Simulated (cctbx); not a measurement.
# Bonding in the diffraction of MgF₂

MgF₂ (space group P4₂/mnm, No. 136), with a = 4.672 Å and c = 3.075 Å. Static structure factors of the conventional cell, from a density by PBE in GPAW (a 550 eV cutoff and 4 × 4 × 6 k-points), are set against those of free spherical atoms at the same places. The cell and the atoms were relaxed with PBE first. The right panel gives the relative changes of the structure factors for X-rays and for electrons, without the weakest reflections.

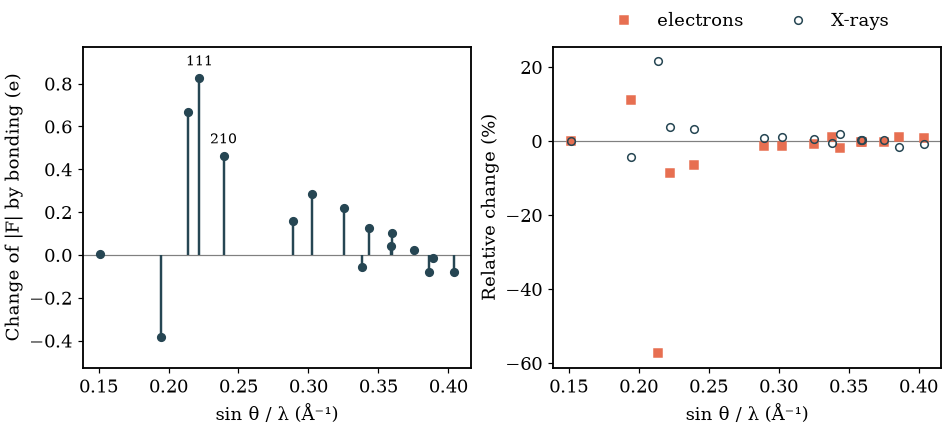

Among the reflections shown the largest change is on 111: |F| goes from 22.43 to 23.26 e, a change of +3.7 %. Past 0.29 Å⁻¹ no reflection shown changes by more than 0.29 e. The outer electrons, which bonding moves, are spread out in space, so they scatter to low angles; the compact cores rule the rest. Electrons feel the nuclei and the electrons together, and at low angles the two nearly cancel, so the same change of density weighs more: for electrons the structure factor of 200 changes by −57.4 %, for X-rays by 21.5 %.

Values given without a source come from calculations.

Measured cost of this study's runs, whether or not they are used above (MgF2), on shared hosts:

| program | run | level | atoms | k-mesh | cutoff | hardware | wall time |
| --- | --- | --- | --- | --- | --- | --- | --- |
| GPAW | SCF and density | PBE | 6 | 6×4×4 | 550 eV | 4 MPI ranks of Arm Neoverse V1 | 14 s |
| cctbx | structure factors | – | – | – | – | 1 thread of Arm Neoverse V1 | 0.3 s |

Each time is that of one step. Some steps read the files of earlier runs, which need not all be listed here.
